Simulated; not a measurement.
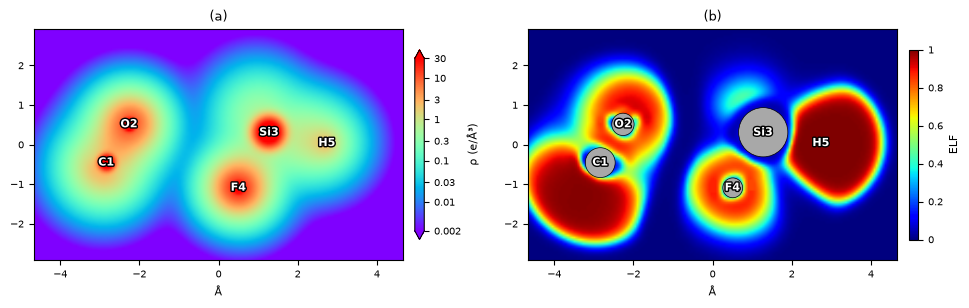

Figure 1: CO···FH₃Si (SMILES [C-]#[O+].[SiH3]F). (a) total electron density; (b) ELF on the plane of atoms F4, Si3 and H5. Grey discs cover the atomic cores in the ELF map.

Geometry: PBE0-D4/def2-TZVP.

Level of theory: RKS PBE0-D4/def2-TZVPPD.

```yaml
atoms:
  - { symbol: C, position_ang: [-0.3453, -0.3188, -3.0444] }
  - { symbol: O, position_ang: [0.4426, 0.1697, -2.4091] }
  - { symbol: Si, position_ang: [0.0112, 0.0490, 1.1119] }
  - { symbol: F, position_ang: [-1.1313, -0.6716, 0.2516] }
  - { symbol: H, position_ang: [-0.3322, -0.0978, 2.5460] }
  - { symbol: H, position_ang: [0.0507, 1.4794, 0.7292] }
  - { symbol: H, position_ang: [1.3042, -0.6099, 0.8150] }
```

What does the map show?

The section cuts through C, O, Si, F and H sites. Si3···O2 (3.55 Å): the density falls to about 0.02 e/Å³ on the way; the ELF dips to about 0 between them (a weak contact between the two molecules). C–O (1.12 Å): ρ at the midpoint is about 4.3 e/Å³; the ELF peaks at about 0.85 between the atoms: a short, multiple covalent bond. Si–F (1.60 Å): the density is about 1.2 e/Å³ at the midpoint; the ELF peaks at about 0.85 in the valence shell of F, 0.6 Å from its nucleus, and is about 0.50 at the midpoint. Si–H (1.48 Å): the density is about 0.84 e/Å³ at the midpoint; the ELF climbs to about 1 towards the hydrogen, as it does in any bond to H. The ELF also peaks beside F4, C1 and O2, away from the bonds: lone-pair regions.

Time and hardware: the PBE0-D4/def2-TZVPPD run behind this (7 atoms in its input) took 1.8 s of wall time on 4 threads of Intel Xeon Platinum 8259CL. Command: `dft run in.yaml --threads 4 --pin off --events-out ev --progress --plain --max-ram 9574MiB`. The host was shared, so the time is rough. The program was a development build.
